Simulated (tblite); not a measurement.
```xyz
13
charge 0, multiplicity 1
F     3.8699   -1.2513    0.3806
C     2.9329   -0.3033    0.2339
F     3.2608    0.3888   -0.8720
F     3.0826    0.5428    1.2662
P     1.2250   -1.0799    0.0754
P     0.2465    0.5010    0.8944
C    -1.4934   -0.0686    0.7243
Si   -2.2395    0.4221   -0.9777
H    -2.0768    0.4040    1.5150
H    -1.5657   -1.1474    0.8506
H    -2.0775    1.8645   -1.1604
H    -3.6543    0.0515   -0.9423
H    -1.5148   -0.3237   -2.0057
```

Describe the molecule in this file.

The molecule is C₂H₅F₃P₂Si. Its SMILES string is `FC(F)(F)/P=P/C[SiH3]`. It has no ring. Among its groups: C–F bond, Si–H bond. The point group is C1. Coordination: 2 C tetrahedral; 2 P bent; 1 Si tetrahedral.

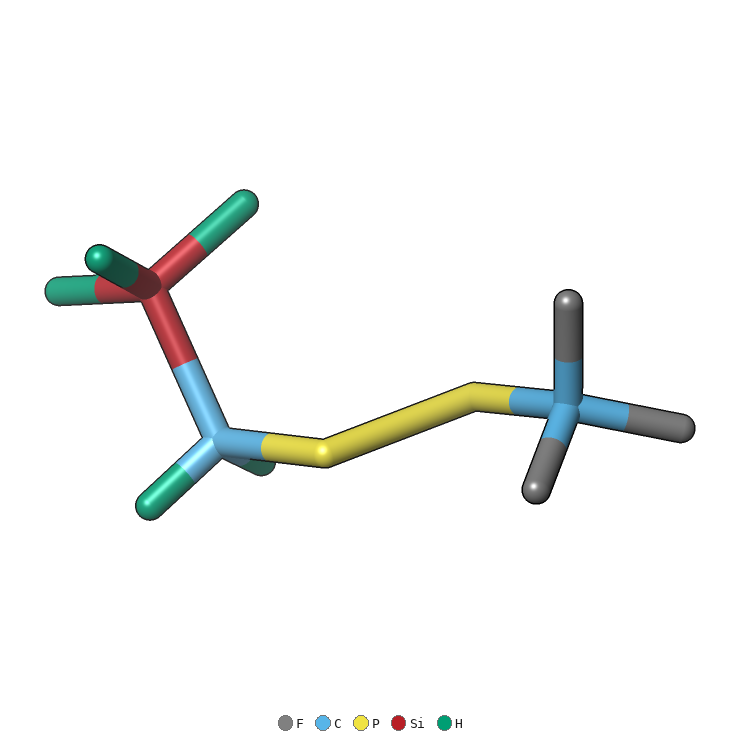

(Drawn from a calculation with tblite.)

Timing: the GFN2-xTB harmonic vibrations run behind this (13 atoms in its input) took 0.58 s (wall time) on one thread of Intel Xeon Platinum 8488C, with a peak memory of 0.18 GiB. The host was shared with other jobs, which can slow a run.
